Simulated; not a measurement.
# 3-layer 1T-HfS2 (AA) in a perpendicular field

Wanted: the out-of-plane response of the 3-layer 1T-HfS2 (AA). A positive field points along +c.

Program: an electronic-structure code. Level of theory: plane-wave DFT, PBE-D3(BJ), built-in PAW. Results are calculated unless marked as measured.

**1. The structure**

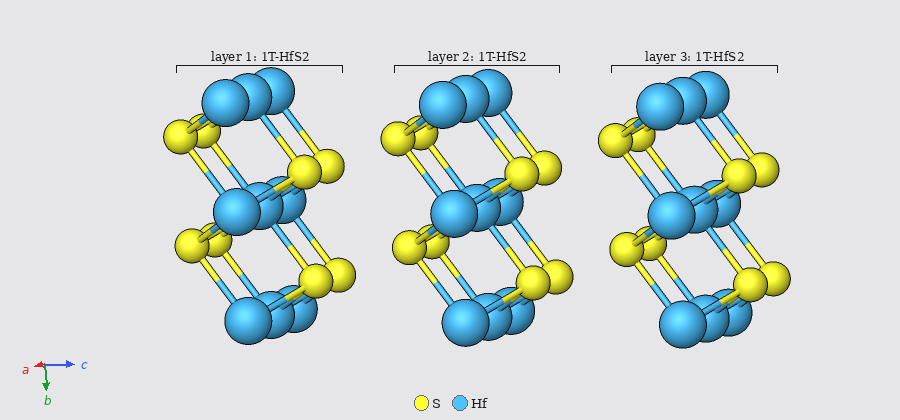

Start, viewed from the side, with the c axis across the page; sulfur yellow, hafnium blue. 2×2×1 cells are drawn. Some periodic images of atoms are drawn too.

The cell holds 9 atoms: 6 S and 3 Hf. Its edges and angles: a = 3.640 Å, b = 3.640 Å, c = 62.236 Å, α = 90.0°, β = 90.0°, γ = 120.0°. Regions: layer 1: 1T-HfS2, 3 atoms (2 S and 1 Hf); layer 2: 1T-HfS2, 3 atoms (2 S and 1 Hf); layer 3: 1T-HfS2, 3 atoms (2 S and 1 Hf). Vacuum lies along c.

**2. Relaxation**

The starting cell is a guess, so the in-plane lattice and the atoms are relaxed first, with the slab cut off from its images along the normal.

Input file input.yaml:

```yaml
crystal:
  lattice:
    - [3.64, 0.0, 0.0]
    - [-1.82, 3.1523324698, 0.0]
    - [0.0, 0.0, 62.2364775752]
  atoms:
    - { symbol: S, position: [0.6666666667, 0.3333333333, 0.3743785141] }
    - { symbol: Hf, position: [0.0, 0.0, 0.4001845954] }
    - { symbol: S, position: [0.3333333333, 0.6666666667, 0.4259906766] }
    - { symbol: S, position: [0.6666666667, 0.3333333333, 0.4741939188] }
    - { symbol: Hf, position: [0.0, 0.0, 0.5] }
    - { symbol: S, position: [0.3333333333, 0.6666666667, 0.5258060812] }
    - { symbol: S, position: [0.6666666667, 0.3333333333, 0.5740093234] }
    - { symbol: Hf, position: [0.0, 0.0, 0.5998154046] }
    - { symbol: S, position: [0.3333333333, 0.6666666667, 0.6256214859] }
  periodic: [true, true, false]
kpoints:
  mp_grid: { grid: [12, 12, 1] }
hamiltonian:
  xc: pbe
  dispersion: d3bj
scf:
  occupations: { method: fermi_dirac, width: 0.05 }
  convergence: { dr2_threshold: 1.0e-09 }
relax:
  f_tol: 0.004
  max_steps: 90
  cell: {}
output:
  write_potential: true
  write_density: true
  volumetric_format: npy
```

The run is started by

```console
> dft run input.yaml --threads 4 --pin off --max-ram 8192MiB --backend cpu --events-out ev --progress --plain --runs-dir out
```

Numbers of over 12 decimals in the logs are rounded to 6 here.

The log of the run:

```text
Warning: relax.cell: scf.convergence.dr2_threshold = 1e-9 eV is looser than the 1.36938574477e-10 eV advised for a relaxation that steers and ends on the stress (1e-10 eV for each atom of the cell: 9, times the square of relax.cell.stress_2d_tol = 0.05 N/m over 25.6 Å (the atoms' height at the walk's start and 5 Å past either face), 1.950e-2 GPa, over a crystal's default 0.05). What an SCF threshold leaves in a stress goes as its square root, and in the free energy as the threshold itself, and one threshold admits the most on a small cell: [figures from the program's tests cut] Set scf.convergence.dr2_threshold to 1.36938574477e-10 eV or tighter. [rest of the remark cut]
Engine: dft, aarch64-unknown-linux-gnu
Pseudopotentials: kind: paw
Pseudopotential: S, paw, valence charge 6, recommended cutoff 420 eV (normal), S.paw
Pseudopotential: Hf, paw, valence charge 26, recommended cutoff 420 eV (normal), Hf.paw
Functional definition: PBE
  parameter kappa = 0.804
  parameter beta = 0.066725
  exchange = pbe_x(kappa = kappa, mu = beta*pi^2/3)
  correlation = pbe_c(beta = beta)
Crystal: 9 atoms, lattice volume = 714.132 Å³
Basis set: ecut = 420 eV, 13755 PW (Γ), exchange–correlation on 50×50×864 points (8 copies of the dense FFT grid, shifted against one another)
Bands: 69, of which v1, the nominal top of the filled ones, is band 57 counted from 1 (56 counted from 0)
Symmetry: 12 space group operations
Space group: P-3m1 (ITA 164), of the structure as read, at distance tolerance 8.9e-5 Å
k-points: 19 of 144
Non-local potential: S, projectors of the file, l = 0: 2, l = 1: 2, l = 2: 2
Non-local potential: Hf, projectors of the file, l = 0: 3, l = 1: 2, l = 2: 2, l = 3: 3
PAW form: soft (Blöchl's): semilocal exchange-correlation on the pseudo side does not see the compensation charge
PAW one-centre angular grid: S, 110 points (default); XC on 64 Gauss nodes
PAW one-centre angular grid: Hf, 590 points (default); XC on 64 Gauss nodes
Initial density: superposition of atomic densities (neutral atoms: chi_scale 0, normalization atom), corrected by the library's trained network
Initial wavefunctions: pseudopotential atomic-orbital guess
Functional: x = pbe(κ = 0.804, μ = 0.219515), c = pbe(β = 0.066725)
SCF iter   1: F=—  HF=-52592.270451 eV  |F-HF|=—  |Δ(HF+E_count)|=         —  Δρ=7.99e-4  dr2=8.20e-3  ethr=1.77e-3  ⟨swp⟩=10.1  Hψ=6996  notcnv=0  defer=10
preconditioner: auto → Resta (q_TF=auto, 2.009 Å⁻¹)  ε∞=2.3  [insulator: Δε(μ)=0.736 eV  Ē_g=11.520 eV  σ=0.050 eV  W_gap=1.00  n_scr=68 (ndim 8)  ℏωp=13.2 eV  f_vac=0.696  D(μ)=0.00/eV (n_scr^D=0)  ε∞_Penn≈2.3  vacuum switching on, ρ_ref=9.6e-3 e/Å³]
SCF iter   2: F=—  HF=-52592.271559 eV  |F-HF|=—  |Δ(HF+E_count)|=   1.11e-3  Δρ=5.00e-4  dr2=7.58e-3  ethr=7.19e-6  ⟨swp⟩=4.2  Hψ=4214  notcnv=0  defer=58
SCF iter   3: F=—  HF=-52592.271186 eV  |F-HF|=—  |Δ(HF+E_count)|=   3.72e-4  Δρ=3.20e-4  dr2=1.19e-3  ethr=6.65e-6  ⟨swp⟩=2.3  Hψ=1549  notcnv=0  defer=58
SCF iter   4: F=—  HF=-52592.271681 eV  |F-HF|=—  |Δ(HF+E_count)|=   4.94e-4  Δρ=1.49e-4  dr2=1.63e-4  ethr=1.05e-6  ⟨swp⟩=3.0  Hψ=1843  notcnv=0  defer=58
SCF iter   5: F=—  HF=-52592.271897 eV  |F-HF|=—  |Δ(HF+E_count)|=   2.16e-4  Δρ=4.36e-5  dr2=1.35e-5  ethr=1.43e-7  ⟨swp⟩=3.3  Hψ=2518  notcnv=0  defer=58
SCF iter   6: F=—  HF=-52592.272103 eV  |F-HF|=—  |Δ(HF+E_count)|=   2.06e-4  Δρ=1.52e-5  dr2=1.28e-6  ethr=1.18e-8  ⟨swp⟩=3.0  Hψ=2597  notcnv=0  defer=58
SCF iter   7: F=—  HF=-52592.272382 eV  |F-HF|=—  |Δ(HF+E_count)|=   2.79e-4  Δρ=4.82e-6  dr2=1.49e-7  ethr=1.12e-9  ⟨swp⟩=2.8  Hψ=2775  notcnv=0  defer=58
SCF iter   8: F=—  HF=-52592.272382 eV  |F-HF|=—  |Δ(HF+E_count)|=   2.76e-7  Δρ=1.94e-6  dr2=3.88e-8  ethr=1.31e-10  ⟨swp⟩=3.0  Hψ=3042  notcnv=0  defer=58
SCF iter   9: F=—  HF=-52592.272382 eV  |F-HF|=—  |Δ(HF+E_count)|=   6.92e-8  Δρ=7.34e-7  dr2=6.76e-9  ethr=3.41e-11  ⟨swp⟩=3.4  Hψ=2677  notcnv=0  defer=58
SCF iter  10: F=—  HF=-52592.272382 eV  |F-HF|=—  |Δ(HF+E_count)|=   1.07e-8  Δρ=4.09e-7  dr2=1.25e-9  ethr=5.93e-12  ⟨swp⟩=3.0  Hψ=2748  notcnv=0  defer=58
SCF iter  11: F=—  HF=-52592.272382 eV  |F-HF|=—  |Δ(HF+E_count)|=   5.32e-9  Δρ=1.94e-7  dr2=1.18e-9  ethr=1.00e-12  ⟨swp⟩=10.8  Hψ=9803  notcnv=0
SCF iter  12: F=-52592.272382 eV  HF=-52592.272382 eV  |F-HF|=6.98e-10  |Δ(HF+E_count)|=  5.46e-10  Δρ=3.41e-8  dr2=1.20e-11  ethr=1.00e-12  ⟨swp⟩=7.3  Hψ=8778  notcnv=0
SCF 1 converged in 12 iterations: F = -52592.272382 eV  dr2 = 1.20e-11
  greatest PAW one-centre occupation: 0.999 electrons in one spin orbital (limit 2), on the Hf atom at site 7 (counted from 0), in its partial waves of l = 0
relax step   1: F+E_penalty+E_count = -52592.27238235 eV  Δ(F+E_penalty+E_count) = +0.000e0 eV  max|allowed force component| = 1.752e0 eV/Å  Δτ_max = 0.0000 Å  P = -12.619 N/m  Ω = 714.132 Å³  fix = [c, alpha, beta]  reactions: c -0.000 N/m  (12 SCF iters, accepted)
Crystal: 9 atoms, lattice volume = 702.526 Å³
Basis set: ecut = 420 eV, 13551 PW (Γ), exchange–correlation on 50×50×864 points (8 copies of the dense FFT grid, shifted against one another)
Initial density: handed on by an earlier stage of this run
Initial wavefunctions: those handed on with the density
iter 1 solved again at ethr=7.66e-4 eV; its pass at ethr=3.10e-3 eV (dr2=8.74e-1 eV) is discarded
SCF iter   1: F=—  HF=-52593.292934 eV  |F-HF|=—  |Δ(HF+E_count)|=         —  Δρ=6.19e-3  dr2=1.04e0  ethr=7.66e-4  ⟨swp⟩=3.1  Hψ=8047  notcnv=0
eigensolver tolerance schedule calibrated: the retry pair's looser diagonalisation under-reported the residual by θ = 0.16 (0.26/decade); ethr = c·dr2/N_el runs at the constant in force after the calibration composes with the one it found (an armed cap, an earlier calibration), c = 1.4e-2
preconditioner: auto → Resta (q_TF=auto, 2.015 Å⁻¹)  ε∞=2.3  [insulator: Δε(μ)=1.107 eV  Ē_g=11.767 eV  σ=0.050 eV  W_gap=1.00  n_scr=56 (ndim 8)  ℏωp=13.3 eV  f_vac=0.703  D(μ)=0.00/eV (n_scr^D=0)  ε∞_Penn≈2.3  vacuum switching on, ρ_ref=1.0e-2 e/Å³]
SCF iter   2: F=—  HF=-52593.080672 eV  |F-HF|=—  |Δ(HF+E_count)|=   2.12e-1  Δρ=2.70e-3  dr2=9.07e-2  ethr=1.30e-4  ⟨swp⟩=6.1  Hψ=4328  notcnv=0
SCF iter   3: F=—  HF=-52593.057320 eV  |F-HF|=—  |Δ(HF+E_count)|=   2.34e-2  Δρ=1.15e-3  dr2=1.08e-2  ethr=1.14e-5  ⟨swp⟩=3.5  Hψ=3586  notcnv=0  defer=8
SCF iter   4: F=—  HF=-52593.055529 eV  |F-HF|=—  |Δ(HF+E_count)|=   1.79e-3  Δρ=4.49e-4  dr2=2.35e-3  ethr=1.35e-6  ⟨swp⟩=3.1  Hψ=3059  notcnv=0  defer=8
SCF iter   5: F=—  HF=-52593.055200 eV  |F-HF|=—  |Δ(HF+E_count)|=   3.29e-4  Δρ=1.88e-4  dr2=8.10e-4  ethr=2.95e-7  ⟨swp⟩=3.6  Hψ=3180  notcnv=0  defer=8
[...]
SCF iter  10: F=—  HF=-52593.162897 eV  |F-HF|=—  |Δ(HF+E_count)|=   2.59e-8  Δρ=1.08e-6  dr2=6.25e-9  ethr=4.69e-11  ⟨swp⟩=3.0  Hψ=2970  notcnv=0  defer=54
SCF iter  11: F=—  HF=-52593.162897 eV  |F-HF|=—  |Δ(HF+E_count)|=   6.88e-9  Δρ=3.24e-7  dr2=1.53e-9  ethr=1.00e-12  ⟨swp⟩=12.1  Hψ=11451  notcnv=0
SCF iter  12: F=-52593.162897 eV  HF=-52593.162897 eV  |F-HF|=2.33e-10  |Δ(HF+E_count)|=  8.44e-10  Δρ=1.51e-7  dr2=9.44e-10  ethr=1.00e-12  ⟨swp⟩=10.6  Hψ=9121  notcnv=0
SCF 3 converged in 12 iterations: F = -52593.162897 eV  dr2 = 9.44e-10
relax step   3: F+E_penalty+E_count = -52593.16289718 eV  Δ(F+E_penalty+E_count) = -1.072e-1 eV  max|allowed force component| = 7.368e-2 eV/Å  Δτ_max = 0.1915 Å  P = -0.910 N/m  Ω = 703.965 Å³  energy of the carried Pulay correction = +3.611e-4 eV  fix = [c, alpha, beta]  reactions: c -0.000 N/m  (12 SCF iters, accepted)
[...]
relax step   4: F+E_penalty+E_count = -52593.19105755 eV  Δ(F+E_penalty+E_count) = -2.816e-2 eV  max|allowed force component| = 6.666e-2 eV/Å  Δτ_max = 0.1941 Å  P = -0.165 N/m  Ω = 700.962 Å³  energy of the carried Pulay correction = +4.687e-4 eV  fix = [c, alpha, beta]  reactions: c -0.000 N/m  (12 SCF iters, accepted)
[...]
relax step   5: F+E_penalty+E_count = -52593.19428159 eV  Δ(F+E_penalty+E_count) = -3.224e-3 eV  max|allowed force component| = 2.277e-2 eV/Å  Δτ_max = 0.1395 Å  P = +0.064 N/m  Ω = 701.883 Å³  energy of the carried Pulay correction = +4.356e-4 eV  fix = [c, alpha, beta]  reactions: c +0.000 N/m  (12 SCF iters, accepted)
[...]
relax step   6: F+E_penalty+E_count = -52593.19528851 eV  Δ(F+E_penalty+E_count) = -1.007e-3 eV  max|allowed force component| = 6.133e-3 eV/Å  Δτ_max = 0.0274 Å  P = +0.000 N/m  Ω = 702.371 Å³  energy of the carried Pulay correction = +4.181e-4 eV  fix = [c, alpha, beta]  reactions: c +0.000 N/m  (10 SCF iters, accepted)
[...]
relax step   7: F+E_penalty+E_count = -52593.19546190 eV  Δ(F+E_penalty+E_count) = -1.734e-4 eV  max|allowed force component| = 1.142e-3 eV/Å  Δτ_max = 0.0171 Å  P = -0.008 N/m  Ω = 702.333 Å³  energy of the carried Pulay correction = +4.195e-4 eV  fix = [c, alpha, beta]  reactions: c -0.000 N/m  (10 SCF iters, accepted)
Initial wavefunctions: pseudopotential atomic-orbital guess (no wavefunctions were taken with the density)
iter 1 solved again at ethr=1.16e-7 eV; its pass at ethr=3.10e-3 eV (dr2=1.32e-4 eV) is discarded
SCF iter   1: F=—  HF=-52593.194464 eV  |F-HF|=—  |Δ(HF+E_count)|=         —  Δρ=8.09e-6  dr2=8.34e-8  ethr=1.16e-7  ⟨swp⟩=6.5  Hψ=14589  notcnv=0
SCF iter   2: F=—  HF=-52593.195001 eV  |F-HF|=—  |Δ(HF+E_count)|=   5.38e-4  Δρ=5.30e-6  dr2=8.30e-8  ethr=7.32e-11  ⟨swp⟩=5.0  Hψ=4922  notcnv=0
SCF iter   3: F=—  HF=-52593.195001 eV  |F-HF|=—  |Δ(HF+E_count)|=   6.88e-9  Δρ=2.66e-6  dr2=1.32e-8  ethr=7.28e-11  ⟨swp⟩=2.1  Hψ=2313  notcnv=0
SCF iter   4: F=—  HF=-52593.195002 eV  |F-HF|=—  |Δ(HF+E_count)|=   1.41e-8  Δρ=1.01e-6  dr2=7.54e-9  ethr=1.16e-11  ⟨swp⟩=3.1  Hψ=3068  notcnv=0
SCF iter   5: F=-52593.195002 eV  HF=-52593.195002 eV  |F-HF|=5.60e-10  |Δ(HF+E_count)|=  1.60e-10  Δρ=2.83e-7  dr2=2.15e-10  ethr=1.00e-12  ⟨swp⟩=16.3  Hψ=12858  notcnv=0
SCF 8 converged in 5 iterations: F = -52593.195002 eV  dr2 = 2.15e-10
relax step   8: F+E_penalty+E_count = -52593.19500151 eV  Δ(F+E_penalty+E_count) = +4.604e-4 eV  max|allowed force component| = 1.068e-3 eV/Å  Δτ_max = 0.0000 Å  P = -0.004 N/m  Ω = 702.333 Å³  fix = [c, alpha, beta]  reactions: c -0.000 N/m  stress off target by 4.36e-3 N/m on what of the cell is left free  SCF on the basis re-selected at this cell (its energy is not comparable with the rows above)  (5 SCF iters)
basis re-selected at this cell: Δ(F+E_penalty+E_count) = +4.604e-4 eV, ΔP = +0.003 N/m vs the last step (what re-selecting the basis moved, of the pressure what is left beyond the Pulay correction that the steps carried, after the strain that the cell walked since its last selection, with what the two solves' SCF thresholds leave and, on support functions, any second-order correction that the steps lacked; it is no m [...]
WARN: The output density's exchange-correlation potential varies sharply where the density is thin. Do not read a vacuum level from v_tot or v_xc, or from such a field of the output density. On a cell that repeats whose density bears no net charge and no dipole along the vacuum's axis use v_es (v_loc + v_h of the components); under efield.dipole_correction with no amplitude use v_es + v_field, which holds any externa [...]
SCF converged after 5 iterations
Free energy (F): -52593.195002 eV
Harris-Foulkes:  -52593.195002 eV  (|F-HF|=5.60e-10)
Internal energy: -52593.194999 eV  (E = F + TS)
E sigma→0 (E₀):  -52593.195000 eV
Entropy (-TS):   -0.000002 eV (-0.000 meV/atom)
Fermi energy:    -5.769093 eV
--- Per-component energies (eV) ---
  E_band       = -2369.814327
  E_kinetic    = 1904.318495
  E_local      = -1066779.103054  (includes V_loc(G=0)·N_el)
  E_nonlocal   = -3560.397264
  E_hartree    = 531571.666950
  E_xc         = -1482.763487
  E_vxc        = -1322.994895  (∫ρ·V_xc dr)
  E_paw        = -24382.454727  (= ΣΔE_a)
  E_vpaw       = 4245.028957  (= ΣTr[D̂ρ^β])
  E_aug_tail   = 0.000005  (compensation charges beyond the density's cutoff)
  E_ewald      = 510138.244987
  E_disp       = -2.706904  (pairwise vdW)
  E_smearing   = -0.000002  (= −TS)
  E_closure    = 0.000000  (closes the sum)
  Σ components = -52593.195002   (vs F -52593.195002, Δ=0.00e0)
--- Forces (eV/Å), atoms counted from 1 ---
  atom   1  S     -0.00000000    -0.00000000     0.00015295
  atom   2  Hf     0.00000000     0.00000000     0.00002176
  atom   3  S      0.00000000     0.00000000    -0.00085396
  atom   4  S     -0.00000000    -0.00000000     0.00106764
  atom   5  Hf     0.00000000    -0.00000000     0.00000000
  atom   6  S      0.00000000     0.00000000    -0.00106764
  atom   7  S     -0.00000000    -0.00000000     0.00085396
  atom   8  Hf    -0.00000000    -0.00000000    -0.00002176
  atom   9  S      0.00000000     0.00000000    -0.00015295
  max |Σ_I F_I| component: 3.70e-17 eV/Å
--- 2D stress c σ (N/m, compression-positive) ---
       -0.004359       0.000000       0.000000
        0.000000      -0.004359       0.000000
        0.000000       0.000000      -0.000000
  P = ½ c Tr σ = -0.0044 N/m
--- Band table (eV; the first three rows and the last of 19) ---
  k-point 0: bands = [... 53 lower, -6.3549, -6.3549, -6.3079, -6.3079, -4.3118, -4.3118, -4.2826, -4.2826, ... 8 higher]
  k-point 1: bands = [... 53 lower, -6.6498, -6.5584, -6.5007, -6.3975, -4.2938, -4.2598, -4.2434, -4.0578, ... 8 higher]
  k-point 2: bands = [... 53 lower, -6.9433, -6.8747, -6.8093, -6.4379, -4.4552, -4.4294, -4.4206, -3.5236, ... 8 higher]
  k-point 18: bands = [... 53 lower, -8.1865, -8.1264, -8.1264, -7.9729, -3.5971, -3.5066, -3.4417, -2.8982, ... 8 higher]
  the weakly bound empty levels are not read free of the cell's end (no_gap_told)
--- Relaxed structure (7 steps of the walk, 7 accepted, 1 SCFs on fresh bases) ---
  F+E_penalty+E_count = -52593.19500151 eV   max|allowed force component| = 1.068e-3 eV/Å   (the final SCF, on the basis selected at the relaxed cell)
  cell:  # Å, volume = 702.3327 Å³
    - [3.609804, 0, 0]
    - [-1.804902, 3.126182, 0]
    - [0, 0, 62.2364775752]
  atoms:
    - { symbol: S, position: [0.666667, 0.333333, 0.383721] }
    - { symbol: Hf, position: [-4.4144694714912295e-18, 0, 0.407161] }
    - { symbol: S, position: [0.333333, 0.666667, 0.430548] }
    - { symbol: S, position: [0.666667, 0.333333, 0.476623] }
    - { symbol: Hf, position: [0, 0, 0.500000] }
    - { symbol: S, position: [0.333333, 0.666667, 0.523377] }
    - { symbol: S, position: [0.666667, 0.333333, 0.569452] }
    - { symbol: Hf, position: [4.414469471491232e-18, 0, 0.592839] }
    - { symbol: S, position: [0.333333, 0.666667, 0.616279] }
```

Wall time 4.5 min (4 threads of Arm Neoverse N1, shared host); peak memory 1.9 GiB.

Relaxation path:

```csv
step,energy less that of the first step (eV),largest force component (eV/Å),volume (Å³)
1,0.0000,1.7523,714.13
2,-0.7833,0.6131,702.53
3,-0.8905,0.0737,703.96
4,-0.9187,0.0667,700.96
5,-0.9219,0.0228,701.88
6,-0.9229,0.0061,702.37
7,-0.9231,0.0011,702.33
8*,-0.9226,0.0011,702.33
```

Relaxation steps marked * repeat the geometry before them on a plane-wave basis chosen anew for their cell, so energy and pressure can jump there.

Forces are held to the 12 operations that the run works with; a distortion that breaks them can't arise in this run.

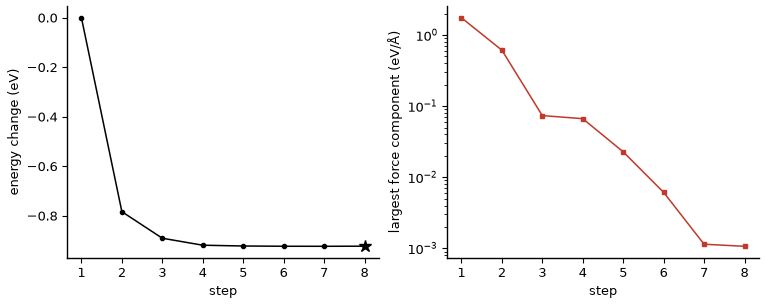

Energy and largest force along the relaxation. Stars mark steps on a basis chosen anew.

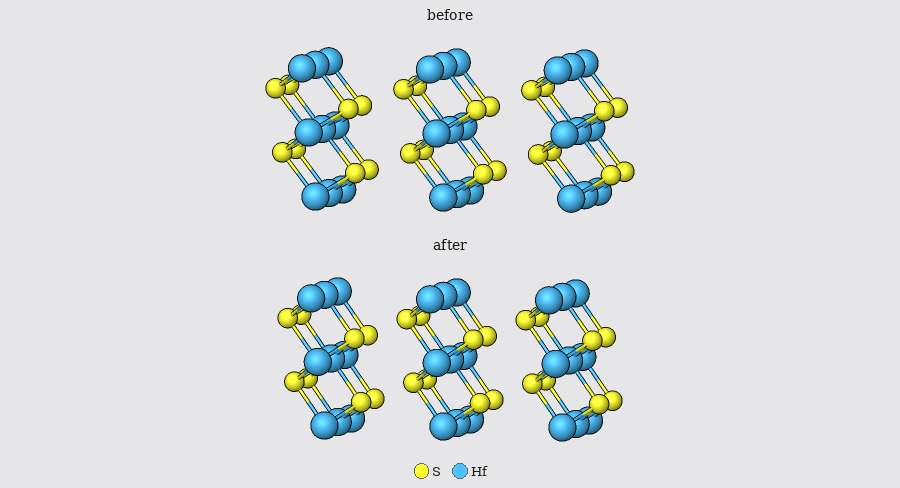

The structure before and after the relaxation, drawn at the same scale.

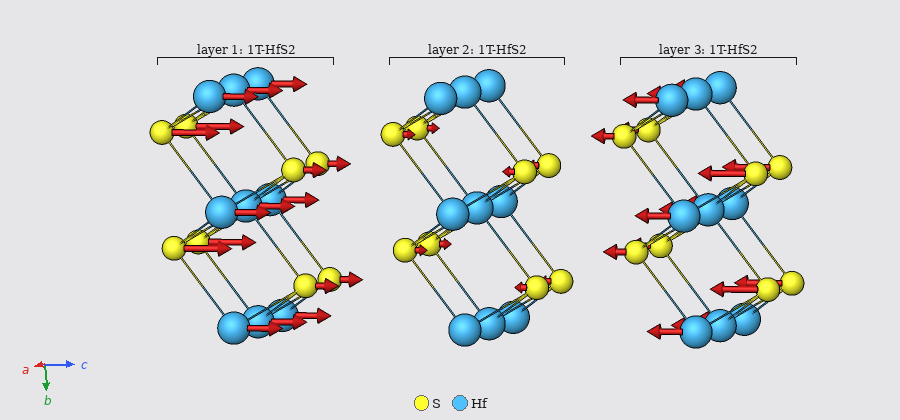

Displacements in the relaxation, exaggerated, measured against the changing cell; the longest in the cell stands for 0.58 Å. 2×2×1 cells are drawn. Some periodic images of atoms are drawn too.

```csv
cell as run,before,after,change
a (Å),3.640,3.610,-0.8 %
b (Å),3.640,3.610,-0.8 %
```

The atoms that moved most (Å, along periodic axes as changes of fractional coordinates times the final cell, across vacuum about the mean position):

```csv
atom,dx,dy,dz,length
S1,0.000,0.000,0.581,0.581
S9,0.000,0.000,-0.581,0.581
Hf2,0.000,0.000,0.434,0.434
Hf8,0.000,0.000,-0.434,0.434
S7,0.000,0.000,-0.284,0.284
S3,0.000,0.000,0.284,0.284
S4,0.000,0.000,0.151,0.151
S6,0.000,0.000,-0.151,0.151
```

The lattice constant a goes from 3.640 to 3.610 Å.

[end of part 1 of 3]

[Logs are printed without paths, hosts, clocks, repeated set-up lines and the standing remarks that a program may print on its own settings, such as how far it seeks lower states.]

[Hosts, paths, dates, database ids (printed as entryN), source tags and the programs' standing remarks are cut or masked in the printed files.]

[Maps of the electrostatic potential energy from the program leave out the sawtooth potential of an applied field or a dipole correction, so their vacuum need not be flat; planar profiles and work functions include it.]
